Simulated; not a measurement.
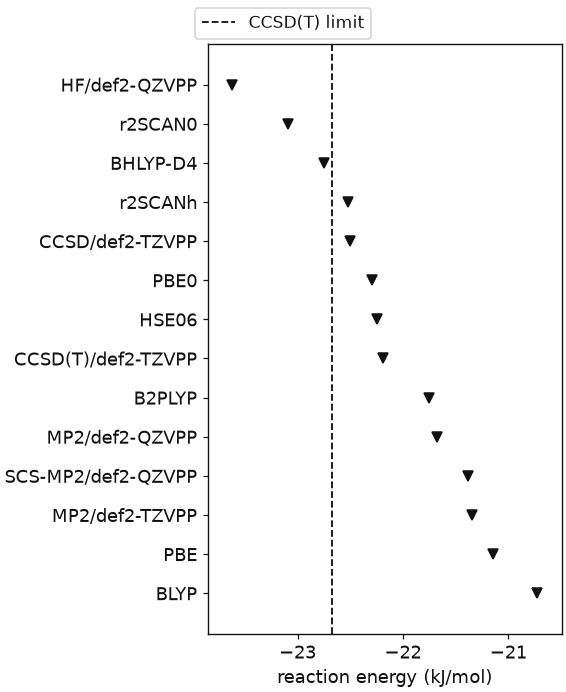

Electronic reaction energy of CHClF₄Si (F[SiH](Cl)C(F)(F)F) + GeSiH₅OCl (Cl[SiH2][O][GeH3]) → GeSiH₄OClF (F[SiH](Cl)[O][GeH3]) + CH₂ClF₃Si (FC(F)(F)[SiH2]Cl) (SMILES in brackets) at several levels (functionals in def2-TZVPP unless a basis is named), isolated molecules at PBE0-D4 triple-zeta geometries, minima by their frequencies, no zero-point or thermal terms. The line is frozen-core CCSD(T) at the basis limit (MP2 extrapolated from triple and quadruple zeta, plus CCSD(T) less MP2 in a smaller set). B2PLYP holds a correlation term that converges slowly with the basis, so part of the distance to the limit is basis error. No dispersion term is added to r2SCAN0, r2SCANh, PBE0, HSE06, B2PLYP, PBE and BLYP. The distance of CCSD/def2-TZVPP, CCSD(T)/def2-TZVPP, MP2/def2-QZVPP, SCS-MP2/def2-QZVPP and MP2/def2-TZVPP to the limit includes basis error.

What range do the values span, the line included?

From −23.6 kJ/mol (HF/def2-QZVPP) to −20.7 kJ/mol (BLYP).

Give the values.

```tsv
level	kJ/mol	less CCSD(T) limit
HF/def2-QZVPP	−23.6	−0.9
r2SCAN0	−23.1	−0.4
BHLYP-D4	−22.8	−0.1
r2SCANh	−22.5	0.2
CCSD/def2-TZVPP	−22.5	0.2
PBE0	−22.3	0.4
HSE06	−22.2	0.4
CCSD(T)/def2-TZVPP	−22.2	0.5
B2PLYP	−21.7	0.9
MP2/def2-QZVPP	−21.7	1.0
SCS-MP2/def2-QZVPP	−21.4	1.3
MP2/def2-TZVPP	−21.3	1.3
PBE	−21.1	1.5
BLYP	−20.7	1.9
CCSD(T) limit	−22.7	0.0
```

Note: no scalar relativity up to krypton; outer-core shells are correlated without core-valence functions, which makes the correlated values less sure; one conformer of each flexible molecule.
